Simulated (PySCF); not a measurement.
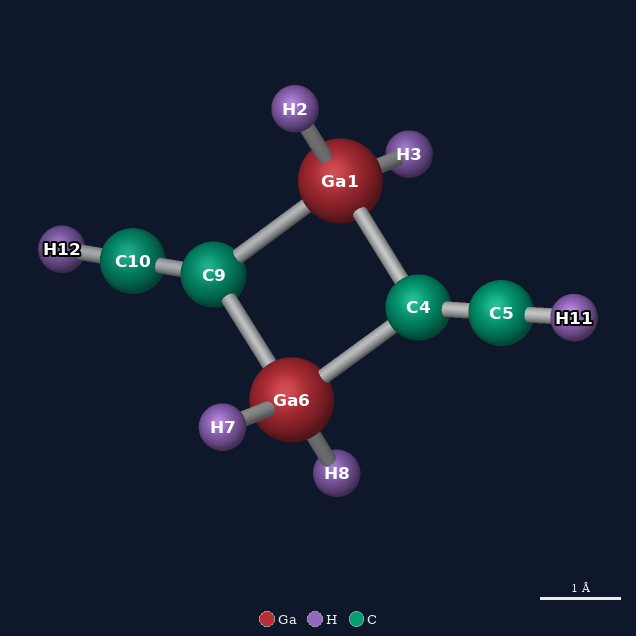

The view is orthographic, and the bar gives the scale. The computed structure is the end point of a PBE0-D3(BJ)/def2-SVP optimisation. No frequency run is at hand to confirm it as a minimum.

Reconstruct the coordinates (Å) as seen: x to the right, y up, z towards the viewer, origin at the mean of the atomic positions.

```xyz
12
C4H6Ga2
Ga   0.30   1.37  -0.14
H   -0.27   2.28   0.98
H    1.17   1.70  -1.39
C    1.29  -0.23   0.84
C    2.34  -0.31   1.48
Ga  -0.31  -1.40   0.16
H   -1.19  -1.75   1.40
H    0.26  -2.33  -0.96
C   -1.30   0.18  -0.83
C   -2.32   0.35  -1.49
H    3.26  -0.36   2.03
H   -3.22   0.50  -2.07
```

The PBE0-D3(BJ)/def2-SVP geometry optimisation behind this (12 atoms in its input) took 3.4 min of wall time on one thread of Arm Neoverse V1, with a peak memory of 0.61 GiB. The host was shared, so the time is rough.
